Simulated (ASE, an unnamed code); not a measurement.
# How settings change the result for 1/2<111> screw dislocation dipole in Li (180 atoms), part 2 of 2

One fixed geometry of 1/2<111> screw dislocation dipole in Li (180 atoms) is solved on a ladder of settings.

unnamed code; Kohn-Sham DFT, PBE, PAW (set soft_2), localised support functions (medium).

The cell: 180 Li. The cell is under 6 Å thick along one periodic direction. The host structure and its lattice constant were typed by rule, without a check against the phase diagram.

So far. Step 4 (Support functions high): The refusal is over memory: the job needs 8.74 GiB where 8.00 GiB were allowed. Step 5 (R2SCAN+rVV10): The refusal is over memory: the job needs 9.29 GiB where 8.00 GiB were allowed.

In doubt: too few empty bands were carried, so the values of those runs are not to be relied on.

## Step 6: R2SCAN+rVV10

Level of this step: Kohn-Sham DFT, r2SCAN+rVV10, PAW (set soft_2), localised support functions (medium) (unnamed code).

After the refusal for memory the run is tried again with basis.xc_grid typed, in the hope of saving memory. Against the reference, the functional becomes r2SCAN, the dispersion term changes and the exchange-correlation grid changes.

Input file input.yaml:

```yaml
crystal:
  lattice:
    - [51.58625, 0.0, 0.0]
    - [0.0, 24.81945, -1.51985]
    - [0.0, 0.0, 3.03975]
  atoms:
    [... the 180 atom lines of step 2 ...]
kpoints:
  mp_grid: { grid: [1, 1, 7] }
hamiltonian:
  xc: r2scan
  dispersion: rvv10
scf:
  occupations: { method: fermi_dirac, width: 0.1 }
  eigensolver: { kind: { support_functions: { accuracy: medium } } }
  max_iter: 150
output:
  forces: true
  stress: true
basis:
  xc_grid: 2
```

Started as:

```bash
$ dft run input.yaml --threads 4 --pin off --max-ram 8192MiB --backend cpu --events-out ev --progress --plain --runs-dir out
```

Numbers of over 12 decimals in the logs are rounded to 6 here.

The program printed:

```text
Warning: scf.eigensolver.kind.support_functions: disabling space-group detection — the functions' gradient is summed over unrotated k-points, so no spatial operation reduces the k-mesh or symmetrises the density; time reversal is kept, so that k and −k are solved as one point where they differ and the mesh holds both, and exact exchange and, on two spinor components, a DFT+U term hold to it where the run has them: [...]
settings of this run that can trade accuracy for cost: scf.eigensolver.kind.support_functions [...]
Engine: dft, x86_64-unknown-linux-gnu
Pseudopotentials: kind: paw
Pseudopotential: Li, paw, valence charge 3, recommended cutoff 500 eV (meta_gga), Li.paw
Functional definition: r2SCAN+rVV10
  parameter k0 = 0.174
  parameter k1 = 0.065
  parameter a1 = 4.9479
  exchange = r2scan_x(k0 = k0, k1 = k1, a1 = a1)
  correlation = r2scan_c + rvv10(11.95, 0.0093)
Error: memory limit exceeded: the `scf loop` phase needs 9.22 GiB against the run's memory maximum of 8.00 GiB; largest carriers: support functions 5.41 GiB, density mixer 1.15 GiB, nonlocal-correlation fold 1.09 GiB, unmodelled-tail allowance 0.36 GiB, iteration grids 0.35 GiB; [...]
with nothing else changed it takes a maximum of at least 9.23 GiB, with nothing to spare, and 10.15 GiB leaves up to a tenth: --max-ram 10.15GiB where that set the maximum, else more of the term that did, and with no share typed, where 10.15 GiB is over 0.88 of the host's memory or its container's limit, [...]
```

Wall time 0.72 s (4 threads of Intel Xeon 6975P-C (Granite Rapids), shared host); peak memory 0.58 GiB.

The run ended with an error.

The program's message: “Error: memory limit exceeded: the `scf loop` phase needs 9.22 GiB against the run's memory maximum of 8.00 GiB; largest carriers: support functions 5.41 GiB, density mixer 1.15 GiB, nonlocal-correlati …”

The refusal is over memory: the job needs 9.22 GiB where 8.00 GiB were allowed.

## Step 7: Functional r2SCAN

The meta-GGA r2SCAN uses the kinetic energy density as well as the density and its gradient.

This step: Kohn-Sham DFT, r2SCAN, PAW (set soft_2), localised support functions (medium) (unnamed code).

input.yaml, as its differences from that of step 6:

```diff
@@ -11,3 +11,2 @@
   xc: r2scan
-  dispersion: rvv10
 scf:
@@ -19,3 +18 @@
   stress: true
-basis:
-  xc_grid: 2
```

The program printed:

```text
[...]
Crystal: 180 atoms, lattice volume = 3891.921 Å³
Basis set: ecut = 500 eV, 99227 PW (Γ), exchange–correlation on 1152×576×72 points (27 copies of the dense FFT grid, shifted against one another)
Bands: 324, of which v1, the nominal top of the filled ones, is band 270 counted from 1 (269 counted from 0)
Symmetry: 1 space group operations
k-points: 4 of 7 (time reversal used)
[...]
SCF iter   1: F=—  HF=-36913.224208 eV  |F-HF|=—  |Δ(HF+E_count)|=         —  Δρ=3.67e-3  dr2=9.12e-1  dr2_τ=4.23e-2  ethr=1.00e-1
[...]
SCF iter   8: F=—  HF=-36925.520174 eV  |F-HF|=—  |Δ(HF+E_count)|=   2.66e-4  Δρ=5.00e-7  dr2=2.07e-8  dr2_τ=3.00e-10  ethr=6.92e-11  κ⁻¹=1.4e-7(r=6)
SCF iter   9: F=-36925.520359 eV  HF=-36925.520359 eV  |F-HF|=4.95e-10  |Δ(HF+E_count)|=   1.85e-4  Δρ=2.02e-7  dr2=2.51e-9  dr2_τ=2.63e-11  ethr=3.84e-12
[...]
SCF 1 converged in 9 iterations: F = -36925.522419 eV  dr2 = 2.51e-9
[...]
SCF converged after 9 iterations
[...]
Free energy (F): -36925.522419 eV
[...]
Internal energy: -36923.247793 eV  (E = F + TS)
E sigma→0 (E₀):  -36924.385106 eV
Entropy (-TS):   -2.274626 eV (-12.637 meV/atom)
Fermi energy:    0.867489 eV
[...]
Σ components = -36925.522419   (vs F -36925.522419, Δ=0.00e0)
--- Forces (eV/Å), atoms counted from 1 ---
  atom   1  Li    -0.05753875     0.01951239    -0.00740628
  atom   2  Li     0.05111833    -0.03296138     0.01513479
  atom   3  Li    -0.07084624     0.03066214     0.00245112
  atom   4  Li     0.02733660    -0.04576015     0.01172413
[...]
atom 180  Li     0.01197953     0.05083086     0.00094217
  max |Σ_I F_I| component: 2.69e-2 eV/Å
--- Stress (GPa, compression-positive) ---
       -0.408388      -0.009527       0.018982
       -0.009527      -0.102436       0.171833
        0.018982       0.171833      -0.551743
  P = ⅓ Tr σ = -0.3542 GPa (-3.542 kbar)
--- Band table (eV) ---
[...]
```

It took 4.5 min on 4 threads; peak memory 6.8 GiB.

Forces differ from the reference by 3.8 meV/Å r.m.s.; the pressure by +0.46 GPa. It took 4.5 min and 9 cycles; the reference's time can't be set against it, since the two runs asked for unlike analyses.

The run ends at a pressure of -0.35 GPa, with forces up to 0.16 eV/Å.

## Step 8: Norm-conserving potentials

Another set of potentials is tried, to see how much of the result hangs on them.

This step: Kohn-Sham DFT, PBE, norm-conserving pseudopotentials, localised support functions (medium) (unnamed code).

input.yaml, as its differences from that of step 7:

```diff
@@ -10,3 +10,4 @@
 hamiltonian:
-  xc: r2scan
+  xc: pbe
+  pseudopotentials: { kind: nc }
 scf:
```

The program printed:

```text
Warning: scf.eigensolver.kind.support_functions: disabling space-group detection — the functions' gradient is summed over unrotated k-points, so no spatial operation reduces the k-mesh or symmetrises the density; time reversal is kept, so that k and −k are solved as one point where they differ and the mesh holds both, and exact exchange and, on two spinor components, a DFT+U term hold to it where the run has them: [...]
settings of this run that can trade accuracy for cost: scf.eigensolver.kind.support_functions [...]
Engine: dft, x86_64-unknown-linux-gnu
Pseudopotentials: kind: nc
Pseudopotential: Li, nc, valence charge 3, recommended cutoff 1034.032677 eV (normal), Li.nc.paw
[... 5 lines on functional and potentials left out ...]
Error: memory limit exceeded: the `scf loop` phase needs 16.14 GiB against the run's memory maximum of 8.00 GiB; largest carriers: support functions 12.50 GiB, density mixer 1.60 GiB, iteration grids 0.44 GiB, unmodelled-tail allowance 0.36 GiB, xc box scratch 0.35 GiB; [...]
with nothing else changed it takes a maximum of at least 16.15 GiB, with nothing to spare, and 17.76 GiB leaves up to a tenth: --max-ram 17.76GiB where that set the maximum, else more of the term that did, and with no share typed, where 17.76 GiB is over 0.88 of the host's memory or its container's limit, [...]
```

Run time: 1.1 s. Hardware: 4 threads; peak memory 0.88 GiB.

The run ended with an error.

The program's message: “Error: memory limit exceeded: the `scf loop` phase needs 16.14 GiB against the run's memory maximum of 8.00 GiB; largest carriers: support functions 12.50 GiB, density mixer 1.60 GiB, iteration grids …”

The refusal is over memory: the job needs 16.14 GiB where 8.00 GiB were allowed.

## Step 9: Norm-conserving potentials

After the refusal for memory the run is tried again with basis.xc_grid typed, in the hope of saving memory. Against the reference, the potentials change and the exchange-correlation grid changes.

input.yaml, as its differences from that of step 8:

```diff
@@ -19 +19,3 @@
   stress: true
+basis:
+  xc_grid: 1
```

The program printed:

```text
Warning: scf.eigensolver.kind.support_functions: disabling space-group detection — the functions' gradient is summed over unrotated k-points, so no spatial operation reduces the k-mesh or symmetrises the density; time reversal is kept, so that k and −k are solved as one point where they differ and the mesh holds both, and exact exchange and, on two spinor components, a DFT+U term hold to it where the run has them: [...]
Warning: support functions under the default level of basis.xc_grid: at basis.xc_grid: 1 exchange and correlation are summed on fewer points, where forces can miss the bounds of the functions' level; take no difference of energies between a run at 1 and one at another level, and run at basis.xc_grid: [...]
settings of this run that can trade accuracy for cost: scf.eigensolver.kind.support_functions [...]
Engine: dft, x86_64-unknown-linux-gnu
Pseudopotentials: kind: nc
Pseudopotential: Li, nc, valence charge 3, recommended cutoff 1034.032677 eV (normal), Li.nc.paw
[... 5 lines on functional and potentials left out ...]
Error: memory limit exceeded: the `scf loop` phase needs 16.43 GiB against the run's memory maximum of 8.00 GiB; largest carriers: support functions 12.50 GiB, density mixer 1.60 GiB, iteration grids 1.08 GiB, unmodelled-tail allowance 0.36 GiB, plane-wave basis 0.27 GiB; [...]
with nothing else changed it takes a maximum of at least 16.44 GiB, with nothing to spare, and 18.08 GiB leaves up to a tenth: --max-ram 18.08GiB where that set the maximum, else more of the term that did, and with no share typed, where 18.08 GiB is over 0.88 of the host's memory or its container's limit, [...]
```

Wall time 1.1 s (4 threads); peak memory 0.89 GiB.

The run ended with an error.

The program's message: “Error: memory limit exceeded: the `scf loop` phase needs 16.43 GiB against the run's memory maximum of 8.00 GiB; largest carriers: support functions 12.50 GiB, density mixer 1.60 GiB, iteration grids …”

The refusal is over memory: the job needs 16.43 GiB where 8.00 GiB were allowed.

Runs without a result: support functions high (refused); support functions high (refused); r2SCAN+rVV10 (refused); r2SCAN+rVV10 (refused); norm-conserving potentials (refused); norm-conserving potentials (refused).

## Step 10: What each setting buys

Each row is set against the support-function reference (Kohn-Sham DFT, PBE, PAW (set soft_2), localised support functions (medium); r.m.s. force component 0.0267 eV/Å). Times are for 4 threads of Intel Xeon 6975P-C (Granite Rapids), shared host. The reference's time includes grids, which some other runs skip.

```
              run  Δ force, r.m.s. (meV/Å)  Δ pressure (GPa)  cycles     time  host memory (GiB)
        reference                        -                 -       9  1.9 min                4.0
functional r2SCAN                     3.79             0.457       9  4.5 min                6.8
```

## Step 11: What the reference run shows

The comparisons rest on this run, so its electronic structure is set out here.

Length of the force by element:

```
element  coordination  atoms  mean length of the force (eV/Å)  spread   least   most
     Li           all    180                           0.0398  0.0234  0.0057  0.152
```

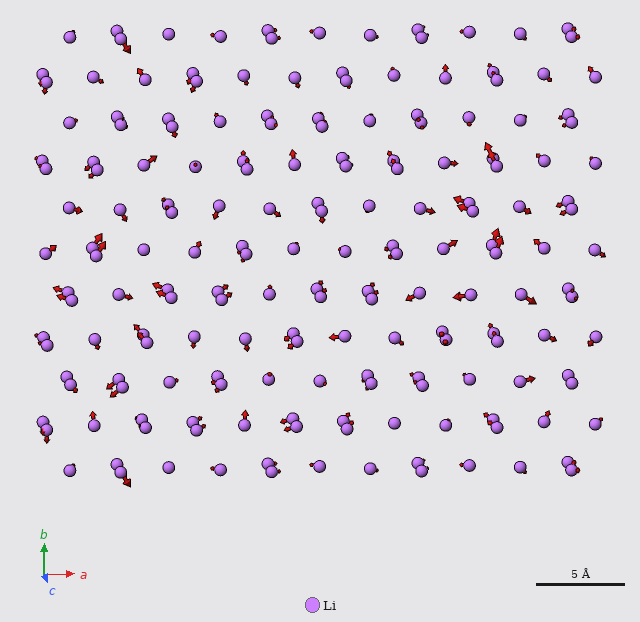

Forces as arrows; the longest in the cell is 0.152 eV/Å. Drawn is a stretch of 32 Å of the 52 Å that the cell measures along a and a slice 4 Å thick, seen along the normal of the ab plane.

The levels nearest the highest filled one (over half full), pooled over k-points and spins:

```
level less the highest filled one (eV)  occupation
                               -0.0465        1.25
                               -0.0358        1.20
                               -0.0314        1.17
                                -0.027        1.15
                               -0.0142        1.09
                                     0        1.02
                                0.0089       0.974
                                0.0123       0.957
                                0.0125       0.956
                                0.0314       0.862
                                0.0489       0.778
                                0.0544       0.752
```

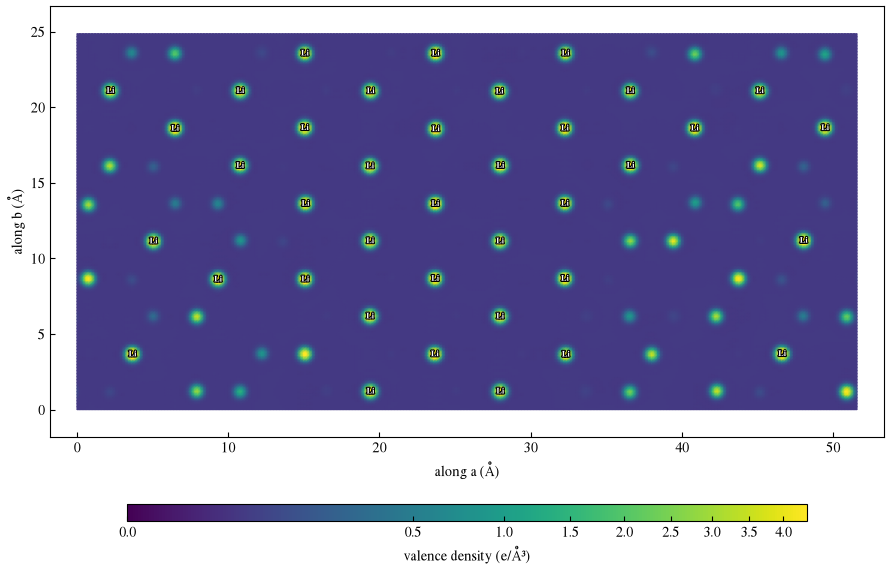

Valence density in the ab plane at fractional z = 0.142, with atoms of Li within 0.2 Å of it. It is the smooth field of the valence electrons, not physical close to the nuclei. The map starts off the cell's origin, so that atoms lie inside it. The colour scale is stretched toward low values.

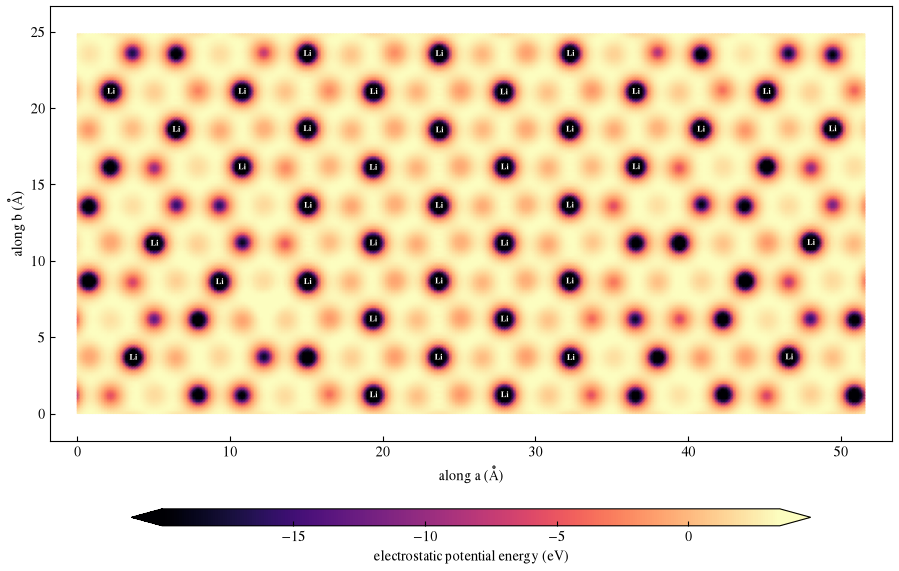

Electrostatic potential energy in the ab plane at fractional z = 0.142, with atoms of Li within 0.2 Å of it. With pseudopotentials it is smooth inside the atoms' cores, unlike the true potential. The map starts off the cell's origin, so that atoms lie inside it.

## Step 12: Distances and neighbours

These statistics describe the geometry on which the runs were made.

Density 0.533 g/cm³, 21.62 Å³ an atom.

Pair distribution function in bins of 0.2 Å:

```
r (Å)  total
 2.80   0.05
 3.00   6.59
 3.20   0.89
 3.40   1.89
 3.60   2.12
 3.80   0.08
 4.00   0.02
 4.20   0.01
 4.40   0.02
 4.60   0.04
 4.80   0.70
 5.00   3.14
 5.20   0.30
 5.40   0.07
 5.60   0.84
 5.80   3.67
 6.00   2.63
 6.20   0.65
 6.40   0.05
 6.60   0.06
 6.80   0.29
 7.00   0.43
 7.20   0.32
 7.40   0.43
 7.60   2.52
 7.80   2.51
```

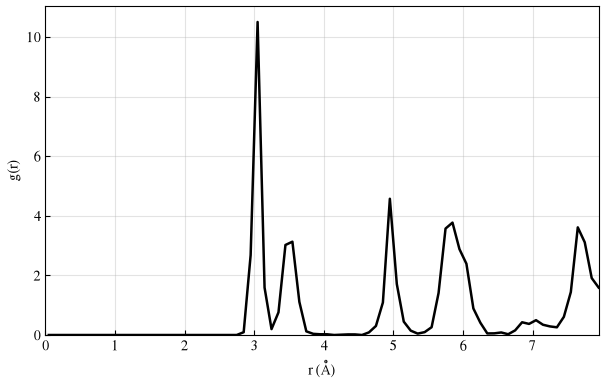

Pair distribution functions.

The surroundings of Li92, picked at random, nearest first, numbered as they follow in the input and with coordinates relative to it.

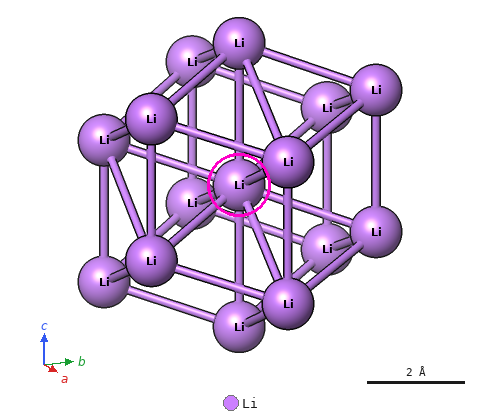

The atoms of the table, within 3.6 Å (arrows a, b, c point along x, y, z); some may hide others; the central atom is ringed.

```
 atom      x      y      z  distance (Å)      Fx      Fy  Fz (eV/Å)
 Li92   0.00   0.00   0.00          0.00  -0.018   0.033      0.000
 Li96  -1.45  -2.46   0.83          2.98  -0.004  -0.011     -0.002
Li121   1.40   2.52  -0.89          3.02   0.003  -0.012      0.019
 Li97   1.39  -2.46  -1.09          3.03   0.064  -0.017      0.003
 Li92   0.00   0.00  -3.04          3.04  -0.018   0.033      0.000
 Li92   0.00   0.00   3.04          3.04  -0.018   0.033      0.000
 Li93   2.82   0.04   1.15          3.04   0.053  -0.002      0.008
Li124  -2.88   0.02  -1.07          3.07   0.009   0.002      0.002
Li120  -1.45   2.49   1.10          3.09   0.003   0.011     -0.005
 Li93   2.82   0.04  -1.89          3.39   0.053  -0.002      0.008
 Li97   1.39  -2.46   1.95          3.44   0.064  -0.017      0.003
Li120  -1.45   2.49  -1.94          3.47   0.003   0.011     -0.005
Li124  -2.88   0.02   1.97          3.49   0.009   0.002      0.002
Li121   1.40   2.52   2.15          3.59   0.003  -0.012      0.019
 Li96  -1.45  -2.46  -2.21          3.61  -0.004  -0.011     -0.002
```

## Step 13: Results

```
free energy per atom        : -204.6916 eV/atom
density                     : 0.533 g/cm³
pressure                    : -0.8113 GPa
r.m.s. force component      : 0.02668 eV/Å
wall time of the 2 DFT runs : 6.4 min
```

What this shows: 127 levels are partly filled, by over 2 % (on the run's k-points), as in a metal.

Caveats: The program warns of too few empty bands.

[Logs are printed without paths, hosts, clocks, repeated set-up lines and the standing remarks that a program may print on its own settings, such as how far it seeks lower states.]

[Hosts, paths, dates, database ids (printed as entryN), source tags and the programs' standing remarks are cut or masked in the printed files.]
